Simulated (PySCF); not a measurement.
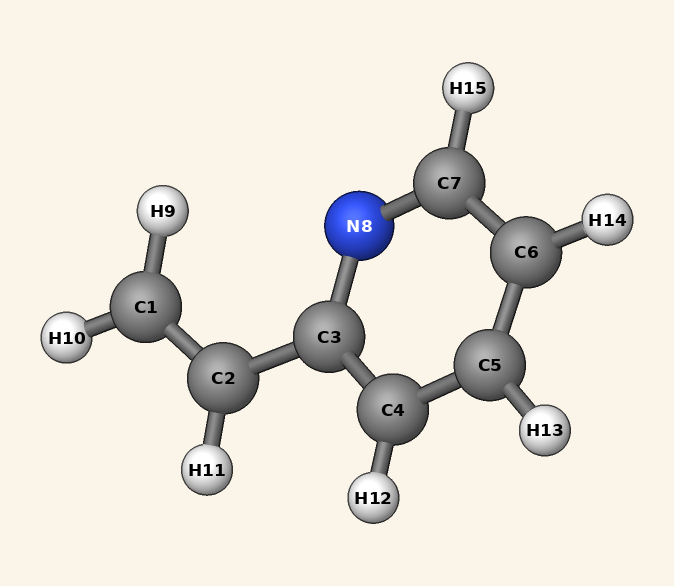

Geometry: a frame of a GFN2-xTB molecular-dynamics simulation, not a minimum. Method: GIAO PBE0/pcSseg-1 NMR shielding, non-relativistic, gas phase (PySCF 2.14.0). Principal shieldings σ11 ≤ σ22 ≤ σ33, span Ω = σ33 − σ11, skew κ = 3(σiso − σ22)/Ω.

Give the shielding tensors of the N atoms.

| atom | σ11 | σ22 | σ33 | σiso | Ω | κ |
| --- | --- | --- | --- | --- | --- | --- |
| N8 | −365.7 | −157.0 | 297.2 | −75.2 | 662.9 | 0.37 |

Shieldings and span in ppm.

The PBE0/pcSseg-1 NMR shielding run behind this (15 atoms in its input) needed 58 s on one thread (processor not recorded).
